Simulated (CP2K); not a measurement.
**N12/TZVP-MOLOPT-PBE-GTH (core potential, ngrids 4) run of C6H2I2OS (SMILES O=C1C(I)=CC(=S)C=C1I)**

What is the energy difference between two shapes of C6H2I2OS at N12/TZVP-MOLOPT-PBE-GTH (core potential, ngrids 4)? The job is set up through an ASE script.

Program for the calculation: CP2K 2026.2.

3 further runs of the same task are left out: 2 that didn't finish, 1 set aside as unsound or not needed.

### 1 Starting point

The species is C6H2I2OS (12 atoms), meant as a singlet with charge 0. As SMILES, `O=C1C(I)=CC(=S)C=C1I`. The shape is that of a GFN2-xTB optimisation.

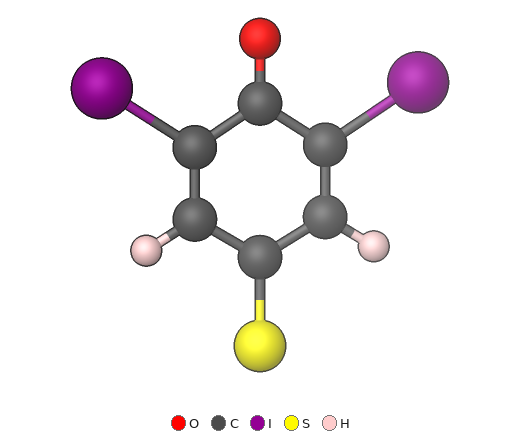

The structure, seen from a chosen angle (oxygen red, carbon dark grey, iodine purple, sulfur yellow, hydrogen pink).

### 2 Energy and gradient at N12/TZVP-MOLOPT-PBE-GTH (core potential, ngrids 4)

Contents of molecule.xyz:

```xyz
12

O      0.000000     2.613900     0.000000
C      0.000000     1.404010     0.000000
C      1.233730     0.604450     0.000000
I      2.990350     1.739850     0.000000
C      1.231990    -0.742200     0.000000
C      0.000000    -1.472180     0.000000
S      0.000000    -3.130470     0.000000
C     -1.231990    -0.742200     0.000000
C     -1.233730     0.604450     0.000000
I     -2.990350     1.739850     0.000000
H      2.151010    -1.309720     0.000000
H     -2.151010    -1.309720     0.000000
```

Contents of run.py:

```python
import numpy as np
from ase.io import read
from ase.calculators.cp2k import CP2K

atoms = read("molecule.xyz")
atoms.set_cell([13.0, 12.7, 7.0])
atoms.center()
template = """
&FORCE_EVAL
  METHOD Quickstep
  &DFT
    BASIS_SET_FILE_NAME BASIS_MOLOPT_UZH
    POTENTIAL_FILE_NAME POTENTIAL_UZH
    &QS
      METHOD GPW
      EPS_DEFAULT 1.0E-10
    &END QS
    &MGRID
      CUTOFF 500
      REL_CUTOFF 50
      NGRIDS 4
    &END MGRID
    &POISSON
      PERIODIC NONE
      POISSON_SOLVER MULTIPOLE
    &END POISSON
    &SCF
      SCF_GUESS ATOMIC
      EPS_SCF 1.0E-06
      MAX_SCF 150
      ADDED_MOS 5
      &DIAGONALIZATION
        ALGORITHM STANDARD
      &END DIAGONALIZATION
      &MIXING
        METHOD BROYDEN_MIXING
        ALPHA 0.3
        NBUFFER 8
      &END MIXING
    &END SCF
    &XC
      &XC_FUNCTIONAL
        &GGA_X_N12
        &END GGA_X_N12
        &GGA_C_N12
        &END GGA_C_N12
      &END XC_FUNCTIONAL
    &END XC
    &PRINT
      &MOMENTS
        PERIODIC F
        REFERENCE COM
        MAX_MOMENT 1
      &END MOMENTS
      &MO ON
        ENERGIES T
        OCCUPATION_NUMBERS T
        NDIGITS 6
        &EACH
          QS_SCF 0
        &END EACH
        ADD_LAST NUMERIC
      &END MO
      &HIRSHFELD OFF
      &END HIRSHFELD
    &END PRINT
  &END DFT
  &SUBSYS
    &KIND O
      BASIS_SET TZVP-MOLOPT-PBE-GTH-q6
      POTENTIAL GTH-PBE-q6
    &END KIND
    &KIND C
      BASIS_SET TZVP-MOLOPT-PBE-GTH-q4
      POTENTIAL GTH-PBE-q4
    &END KIND
    &KIND I
      BASIS_SET TZVP-MOLOPT-PBE-GTH-q7
      POTENTIAL GTH-PBE-q7
    &END KIND
    &KIND S
      BASIS_SET TZVP-MOLOPT-PBE-GTH-q6
      POTENTIAL GTH-PBE-q6
    &END KIND
    &KIND H
      BASIS_SET TZVP-MOLOPT-PBE-GTH-q1
      POTENTIAL GTH-PBE-q1
    &END KIND
  &END SUBSYS
&END FORCE_EVAL
"""
cp2k = CP2K(command="cp2k.psmp -s", label="run", inp=template, basis_set=None, basis_set_file=None, potential_file=None, pseudo_potential=None, xc=None, cutoff=None, max_scf=None, charge=None, uks=False,
            force_eval_method=None, print_level="LOW", poisson_solver=None, stress_tensor=False)
atoms.calc = cp2k
e = atoms.get_potential_energy()
f = atoms.get_forces()
print(f"energy = {e:.6f} eV")
print("forces (eV/angstrom):")
for s, v in zip(atoms.get_chemical_symbols(), f):
    print(f"{s:2s} {v[0]:10.5f} {v[1]:10.5f} {v[2]:10.5f}")
```

Command:

```
$ OMP_NUM_THREADS=4 python run.py
```

Standard output:

```text
energy = -2290.728028 eV
forces (eV/angstrom):
O     0.00000    1.33599    0.00000
C     0.00000   -0.71740    0.00000
C     0.29683   -0.15367    0.00000
I     0.17091   -0.10494   -0.00000
C     0.40884    0.33434    0.00000
C     0.00000   -0.42598    0.00000
S    -0.00000   -0.02171    0.00000
C    -0.40884    0.33434    0.00000
C    -0.29683   -0.15367    0.00000
I    -0.17091   -0.10494   -0.00000
H    -0.22386    0.12850    0.00000
H     0.22386    0.12850    0.00000
```

run.out:

```text
CP2K| version string:                                       CP2K version 2026.2
 CP2K| Input file name                                                   run.inp

 GLOBAL| Basis set file name                                    BASIS_MOLOPT_UZH
 GLOBAL| Potential file name                                       POTENTIAL_UZH
 GLOBAL| Coordinate file name                                      __STD_INPUT__
 GLOBAL| Method name                                                        CP2K
 GLOBAL| Project name                                                        run
 GLOBAL| Run type                                                   ENERGY_FORCE
 GLOBAL| FFT library                                                       FFTW3
 GLOBAL| Diagonalization library                                       ScaLAPACK
 GLOBAL| Global print level                                                  LOW
 GLOBAL| Total number of message passing processes                             1
 GLOBAL| Number of threads for this process                                    4
 GLOBAL| CPU model name                                 Intel(R) Xeon(R) 6975P-C

 GENERATE|  Preliminary Number of Bonds generated:                             0
 GENERATE|  Achieved consistency in connectivity generation.

 TOTAL NUMBERS AND MAXIMUM NUMBERS

  Total number of            - Atomic kinds:                                   5
                             - Atoms:                                         12
                             - Shell sets:                                    12
                             - Shells:                                        78
                             - Primitive Cartesian functions:                 57
                             - Cartesian basis functions:                    192
                             - Spherical basis functions:                    182

[... 34 lines left out ...]
  Step     Update method      Time    Convergence         Total energy    Change
[... 5 lines left out ...]
  Decoupling Energy:                                              -0.0008458594
[... 5 lines left out ...]
  Decoupling Energy:                                              -0.0008797569
[... 5 lines left out ...]
  Decoupling Energy:                                              -0.0009531966
[... 5 lines left out ...]
  Decoupling Energy:                                              -0.0009889016
[... 5 lines left out ...]
  Decoupling Energy:                                              -0.0009942972
[... 5 lines left out ...]
  Decoupling Energy:                                              -0.0009942509
[... 5 lines left out ...]
  Decoupling Energy:                                              -0.0009941501
[... 5 lines left out ...]
  Decoupling Energy:                                              -0.0009940672
[... 13 lines left out ...]
  Core Hamiltonian energy:                                     53.43391973278181
[... 3 lines left out ...]
  Total energy:                                               -84.18271017859172
[... 9 lines left out ...]
 MO| Sum:                                                              52.000000
 MO| E(Fermi):           -0.203213 a.u.         -5.529714 eV
 MO| Band gap:            0.033696 a.u.          0.916921 eV

 ELECTRIC/MAGNETIC MOMENTS
  Reference Point [Bohr]             12.28321986     14.37913531      6.61404147
  Charges
    Electronic=    -52.00000000    Core=    52.00000000    Total=    -0.00000000
  Dipoles are based on the traditional operator.
  Dipole moment [Debye]
    X=  0.6463473E-07 Y= -0.8265946E+00 Z=  0.9716475E-10  Total=      0.8265946
  Decoupling Energy:                                              -0.0009940655

 ENERGY| Total FORCE_EVAL ( QS ) energy [hartree]            -84.182709720317348

 -------------------------------------------------------------------------------
 -                                                                             -
 -                                T I M I N G                                  -
 -                                                                             -
 -------------------------------------------------------------------------------
 SUBROUTINE                       CALLS  ASD         SELF TIME        TOTAL TIME
                                MAXIMUM       AVERAGE  MAXIMUM  AVERAGE  MAXIMUM
 CP2K                                 1  1.0    0.174    0.174   43.174   43.174
 qs_forces                            1  2.0    0.000    0.000   42.327   42.327
 qs_energies                          1  3.0    0.000    0.000   41.457   41.457
 scf_env_do_scf                       1  4.0    0.000    0.000   40.758   40.758
 scf_env_do_scf_inner_loop           25  5.0    0.002    0.002   40.758   40.758
 rebuild_ks_matrix                   26  6.9    0.000    0.000   26.451   26.451
 qs_ks_build_kohn_sham_matrix        26  7.9    0.005    0.005   26.451   26.451
 qs_ks_update_qs_env                 25  6.0    0.000    0.000   25.593   25.593
 fft_wrap_pw1pw2                    467 11.0    0.008    0.008   21.442   21.442
 fft_wrap_pw1pw2_250                311 12.3    4.569    4.569   21.040   21.040
 qs_vxc_create                       26  8.9    0.001    0.001   20.186   20.186
 xc_vxc_pw_create                    26  9.9    0.287    0.287   20.185   20.185
 xc_rho_set_and_dset_create          26 10.9    0.359    0.359   11.722   11.722
 xc_pw_derive                       156 11.9    0.002    0.002   11.667   11.667
 gspace_mixing                       24  6.0    0.160    0.160   10.469   10.469
 -------------------------------------------------------------------------------

 -------------------------------------------------------------------------------
```

Run time: 44 s. Hardware: 4 threads of Intel Xeon 6975P-C (Granite Rapids), shared host; peak memory 2.4 GiB.

### 3 The distorted shape

Contents of molecule.xyz:

```xyz
12

O      0.058887     2.637498     0.024690
C     -0.082627     1.324258     0.000231
C      1.269808     0.615966     0.010601
I      2.925386     1.759706     0.014771
C      1.139390    -0.704793    -0.028212
C      0.042737    -1.449913     0.126608
S      0.023882    -3.038439     0.085602
C     -1.257118    -0.757986     0.010308
C     -1.204982     0.596975     0.069128
I     -3.029756     1.711441     0.026329
H      2.137829    -1.391222    -0.065677
H     -2.118613    -1.311456    -0.009476
```

Contents of job.py:

```python
import numpy as np
from ase.io import read
from ase.calculators.cp2k import CP2K

atoms = read("molecule.xyz")
atoms.set_cell([13.0, 12.7, 7.2])
atoms.center()
template = """
&FORCE_EVAL
 METHOD Quickstep
 &DFT
  BASIS_SET_FILE_NAME BASIS_MOLOPT_UZH
  POTENTIAL_FILE_NAME POTENTIAL_UZH
  CHARGE 0
  MULTIPLICITY 1
  # Quickstep
  &QS
   METHOD GPW
   EPS_DEFAULT 1.0E-10
  &END QS
  &MGRID
   CUTOFF 500
   REL_CUTOFF 50
   NGRIDS 4
  &END MGRID
  # isolated system
  &POISSON
   PERIODIC NONE
   POISSON_SOLVER MULTIPOLE
  &END POISSON
  &SCF
   SCF_GUESS ATOMIC
   EPS_SCF 1.0E-06
   MAX_SCF 150
   ADDED_MOS 5
   &DIAGONALIZATION
    ALGORITHM STANDARD
   &END DIAGONALIZATION
   &MIXING
    METHOD BROYDEN_MIXING
    ALPHA 0.3
    NBUFFER 8
   &END MIXING
  &END SCF
  &XC
   &XC_FUNCTIONAL
    &GGA_X_N12
    &END GGA_X_N12
    &GGA_C_N12
    &END GGA_C_N12
   &END XC_FUNCTIONAL
  &END XC
  &PRINT
   &MOMENTS
    PERIODIC F
    REFERENCE COM
    MAX_MOMENT 1
   &END MOMENTS
   &MO ON
    ENERGIES T
    OCCUPATION_NUMBERS T
    NDIGITS 6
    &EACH
     QS_SCF 0
    &END EACH
    ADD_LAST NUMERIC
   &END MO
   &HIRSHFELD OFF
   &END HIRSHFELD
  &END PRINT
 &END DFT
 # atoms, cell and kinds
 &SUBSYS
  &KIND O
   BASIS_SET TZVP-MOLOPT-PBE-GTH-q6
   POTENTIAL GTH-PBE-q6
  &END KIND
  &KIND C
   BASIS_SET TZVP-MOLOPT-PBE-GTH-q4
   POTENTIAL GTH-PBE-q4
  &END KIND
  &KIND I
   BASIS_SET TZVP-MOLOPT-PBE-GTH-q7
   POTENTIAL GTH-PBE-q7
  &END KIND
  &KIND S
   BASIS_SET TZVP-MOLOPT-PBE-GTH-q6
   POTENTIAL GTH-PBE-q6
  &END KIND
  &KIND H
   BASIS_SET TZVP-MOLOPT-PBE-GTH-q1
   POTENTIAL GTH-PBE-q1
  &END KIND
 &END SUBSYS
&END FORCE_EVAL
"""
calc = CP2K(command="cp2k.psmp -s", label="job", inp=template, basis_set=None, basis_set_file=None, potential_file=None, pseudo_potential=None, xc=None, cutoff=None, max_scf=None, charge=None, uks=False,
            force_eval_method=None, print_level="LOW", poisson_solver=None, stress_tensor=False)
atoms.calc = calc
print("E / eV:", round(atoms.get_potential_energy(), 6))
forces = atoms.get_forces()
print(np.array2string(forces, precision=5, suppress_small=True))
print("largest force / (eV/A): %.4f" % np.linalg.norm(forces, axis=1).max())
```

Command:

```
$ OMP_NUM_THREADS=4 python job.py
```

Standard output:

```text
E / eV: -2289.152574
[[-1.84486 -3.8419  -0.43153]
 [ 6.06906  6.58187  0.68556]
 [-3.08779  0.14005 -0.48578]
 [ 0.89386  0.25368 -0.0552 ]
 [ 7.82459 -1.27638  0.41739]
 [-4.46225  0.79403 -1.16924]
 [ 0.10578 -2.92134  0.32654]
 [ 2.70456  1.94277  0.95525]
 [-4.30835 -1.94052 -0.5649 ]
 [ 0.10686 -0.11257  0.02869]
 [-2.32872  1.87468  0.09375]
 [-1.64239 -0.95532 -0.01202]]
largest force / (eV/A): 8.9791
```

job.out:

```text
CP2K| version string:                                       CP2K version 2026.2
 CP2K| Input file name                                                   job.inp

 GLOBAL| Basis set file name                                    BASIS_MOLOPT_UZH
 GLOBAL| Potential file name                                       POTENTIAL_UZH
 GLOBAL| Coordinate file name                                      __STD_INPUT__
 GLOBAL| Method name                                                        CP2K
 GLOBAL| Project name                                                        job
 GLOBAL| Run type                                                   ENERGY_FORCE
 GLOBAL| FFT library                                                       FFTW3
 GLOBAL| Diagonalization library                                       ScaLAPACK
 GLOBAL| Global print level                                                  LOW
 GLOBAL| Total number of message passing processes                             1
 GLOBAL| Number of threads for this process                                    4
 GLOBAL| CPU model name                                 Intel(R) Xeon(R) 6975P-C

 GENERATE|  Preliminary Number of Bonds generated:                             0
 GENERATE|  Achieved consistency in connectivity generation.

 TOTAL NUMBERS AND MAXIMUM NUMBERS

  Total number of            - Atomic kinds:                                   5
                             - Atoms:                                         12
                             - Shell sets:                                    12
                             - Shells:                                        78
                             - Primitive Cartesian functions:                 57
                             - Cartesian basis functions:                    192
                             - Spherical basis functions:                    182

[... 34 lines left out ...]
  Step     Update method      Time    Convergence         Total energy    Change
[... 5 lines left out ...]
  Decoupling Energy:                                              -0.0009207672
[... 5 lines left out ...]
  Decoupling Energy:                                              -0.0008235000
[... 5 lines left out ...]
  Decoupling Energy:                                              -0.0008703308
[... 5 lines left out ...]
  Decoupling Energy:                                              -0.0008974912
[... 5 lines left out ...]
  Decoupling Energy:                                              -0.0009036501
[... 5 lines left out ...]
  Decoupling Energy:                                              -0.0009042203
[... 5 lines left out ...]
  Decoupling Energy:                                              -0.0009041727
[... 5 lines left out ...]
  Decoupling Energy:                                              -0.0009041109
[... 13 lines left out ...]
  Core Hamiltonian energy:                                     53.55288785425455
[... 3 lines left out ...]
  Total energy:                                               -84.12481066730660
[... 9 lines left out ...]
 MO| Sum:                                                              52.000000
 MO| E(Fermi):           -0.204583 a.u.         -5.566973 eV
 MO| Band gap:            0.031183 a.u.          0.848533 eV

 ELECTRIC/MAGNETIC MOMENTS
  Reference Point [Bohr]             12.31833952     14.27881381      6.79845131
  Charges
    Electronic=    -52.00000000    Core=    52.00000000    Total=     0.00000000
  Dipoles are based on the traditional operator.
  Dipole moment [Debye]
    X=  0.5159853E+00 Y= -0.1306597E+01 Z= -0.1384116E+00  Total=      1.4115931
  Decoupling Energy:                                              -0.0009040694

 ENERGY| Total FORCE_EVAL ( QS ) energy [hartree]            -84.124812827018332

 -------------------------------------------------------------------------------
 -                                                                             -
 -                                T I M I N G                                  -
 -                                                                             -
 -------------------------------------------------------------------------------
 SUBROUTINE                       CALLS  ASD         SELF TIME        TOTAL TIME
                                MAXIMUM       AVERAGE  MAXIMUM  AVERAGE  MAXIMUM
 CP2K                                 1  1.0    0.237    0.237   39.638   39.638
 qs_forces                            1  2.0    0.000    0.000   38.667   38.667
 qs_energies                          1  3.0    0.000    0.000   37.733   37.733
 scf_env_do_scf                       1  4.0    0.000    0.000   37.017   37.017
 scf_env_do_scf_inner_loop           25  5.0    0.002    0.002   37.017   37.017
 rebuild_ks_matrix                   26  6.9    0.000    0.000   23.231   23.231
 qs_ks_build_kohn_sham_matrix        26  7.9    0.004    0.004   23.231   23.231
 qs_ks_update_qs_env                 25  6.0    0.000    0.000   22.307   22.307
 fft_wrap_pw1pw2                    467 11.0    0.005    0.005   18.787   18.787
 fft_wrap_pw1pw2_250                311 12.3    4.314    4.314   18.395   18.395
 qs_vxc_create                       26  8.9    0.001    0.001   17.436   17.436
 xc_vxc_pw_create                    26  9.9    0.301    0.301   17.435   17.435
 gspace_mixing                       24  6.0    0.165    0.165   10.434   10.434
 xc_rho_set_and_dset_create          26 10.9    0.376    0.376   10.030   10.030
 xc_pw_derive                       156 11.9    0.001    0.001    9.986    9.986
 -------------------------------------------------------------------------------

 -------------------------------------------------------------------------------
```

It took 41 s on 4 threads of Intel Xeon 6975P-C (Granite Rapids), shared host; peak memory 2.5 GiB.

### 4 What came out

Level: N12/TZVP-MOLOPT-PBE-GTH (core potential, ngrids 4).

| quantity | value |
| --- | --- |
| first shape: total energy | -84.18271 Eh |
| first shape: dipole moment | 0.83 D |
| first shape: HOMO energy | -5.53 eV |
| first shape: LUMO energy | -4.61 eV |
| first shape: HOMO–LUMO gap | 0.92 eV |
| distorted shape: total energy | -84.12481 Eh |
| distorted shape: dipole moment | 1.41 D |
| distorted shape: HOMO energy | -5.57 eV |
| distorted shape: LUMO energy | -4.72 eV |
| distorted shape: HOMO–LUMO gap | 0.85 eV |
| energy change with the atoms displaced | 1.575 eV |

With the atoms displaced the energy rises by 1.58 eV (36 kcal/mol). The first shape isn't relaxed at this level, so the change isn't measured from a minimum.
